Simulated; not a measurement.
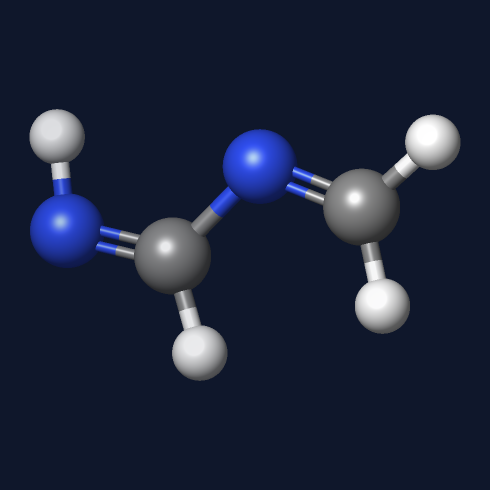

Colours: carbon grey, nitrogen blue, hydrogen white.

Identify the structure.

The molecule is C2H4N2. As SMILES it reads `[H]/N=C\N=C`. It has no ring. Among its groups: imine. The point group is Cs. All atoms lie on one plane. Coordination: 2 C trigonal planar; 2 N bent.

More results for the same structure follow; atom numbers are the same in all pictures, views and colours differ. Computed geometry: PBE0-D4/def2-TZVP optimisation.

### Dipole moment

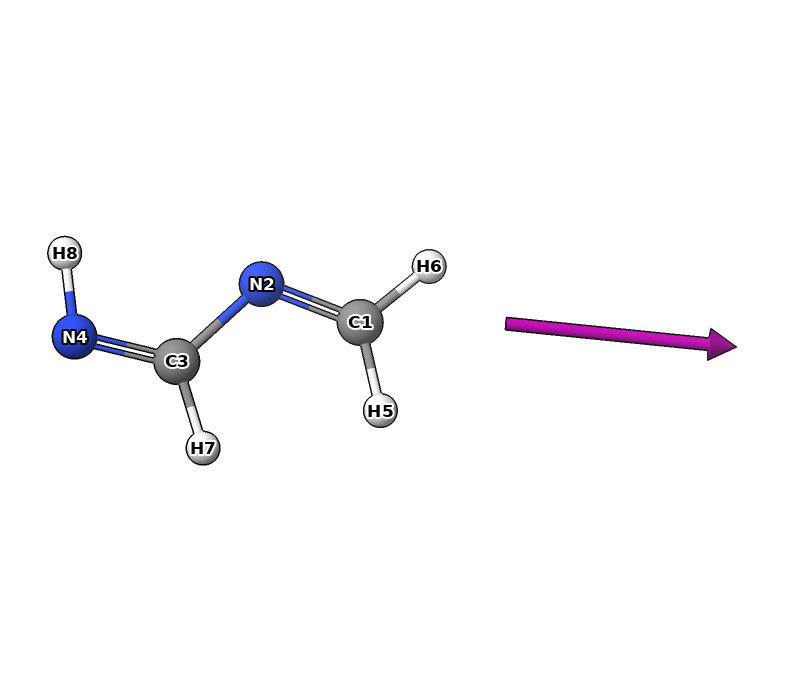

The arrow beside the molecule shows the direction of the dipole moment, from the negative to the positive end (its length means nothing). Properties computed with RKS PBE-D4/def2-TZVPP.

**Estimate the dipole moment.**

2.79 D; it points from the side of H8 to the side of H6 (the outermost atoms at the two ends).

### Vibrations

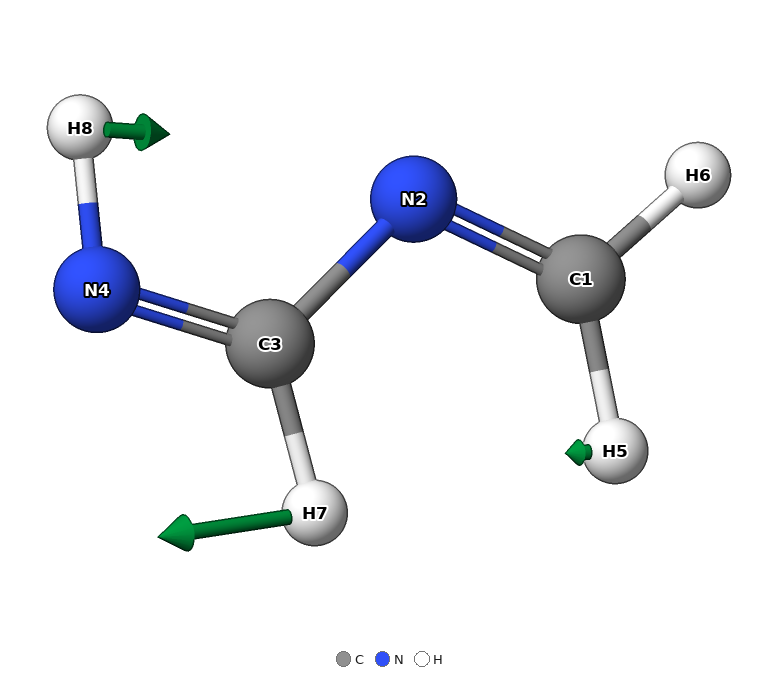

The arrows show one normal mode. Harmonic vibrations computed with RKS PBE0-D4/def2-TZVP at a stationary point of the same level.

**Describe the motion.**

Mostly H–C–N bending.

**Estimate its harmonic wavenumber.**

1405 cm⁻¹; it is mode 11 of 18 counted from the lowest.

### Electronic properties

Method: RKS PBE0-D4/def2-TZVPP.

**Estimate the LUMO energy (Kohn–Sham orbital).**

−1.79 eV.

**What is the HOMO energy (Kohn–Sham orbital)?**

−8.03 eV.

**What is the dispersion correction?**

−9.4 kJ/mol.

Wall time of the runs with 8 atoms in the input: PBE0-D4/def2-TZVPP single point, 2.5 s; PBE-D4/def2-TZVPP single point, 2.6 s; PBE0-D4/def2-TZVP relaxation, 19 s; PBE0-D4/def2-TZVP vibrational analysis, 77 s. They ran on 2 threads (processor not recorded). Each time covers all that its run computed. The program was a development build.
